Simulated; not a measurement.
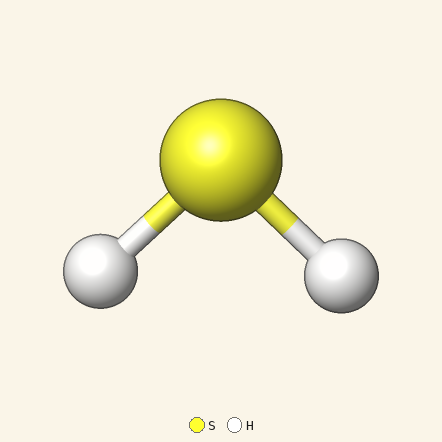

A ball-and-stick model of a molecule. Every bond is drawn as one stick, whatever its order.

Identify the structure.

Formula H₂S. The point group is C2v. Coordination: 1 S bent.

The parts below concern this one geometry. Atoms keep their numbers from picture to picture. Computed geometry: PBE0-D4/def2-TZVP optimisation.

Vibrations

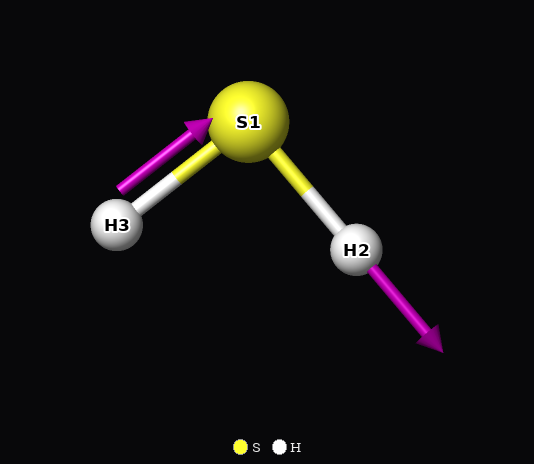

The arrows show one normal mode. Harmonic vibrations computed with RKS PBE0-D4/def2-TZVP at a stationary point of the same level.

What kind of motion is it?

Answer. Mostly out-of-phase stretching of 2 S–H bonds.

At what wavenumber does it lie?

Answer. 2739 cm⁻¹; it is mode 3 of 3 counted from the lowest.

Electronic properties

Properties computed with RKS PBE0-D4/def2-TZVP.

What is the dipole moment?

Answer. 1.16 D.

Charges

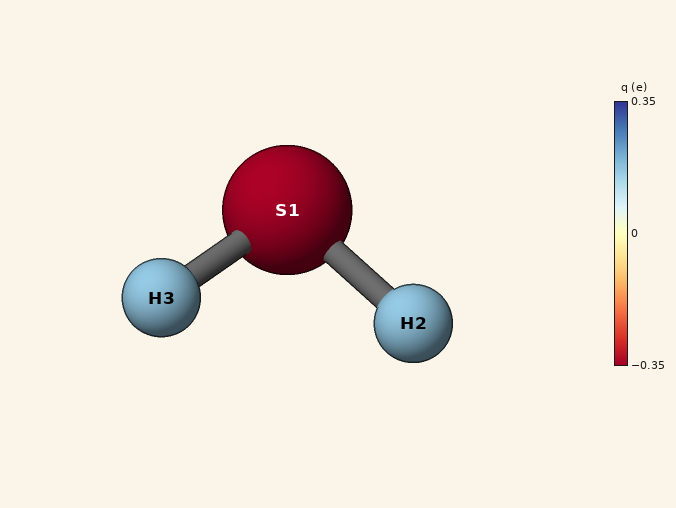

Atoms are coloured by their Mulliken charges. Level of theory: RKS PBE0-D4/def2-TZVP.

List the Mulliken charges.

| atom | value (e) |
| --- | --- |
| S1 | −0.35 |
| H2 | 0.17 |
| H3 | 0.17 |

Mulliken values depend strongly on the basis set and can even reverse the polarity of a bond.

Wall-clock times with 3 atoms in the input: PBE0-D4/def2-TZVP relaxation, 0.65 s; PBE0-D4/def2-TZVP vibrational analysis, 1.9 s. They ran on 8 threads of Intel Xeon Platinum 8259CL. Launch command: `dft run in.yaml --threads 8 --pin off --events-out ev --progress --plain --max-ram 19148MiB`. This isn't a like-for-like benchmark. The hosts were shared, and the program was a development build.
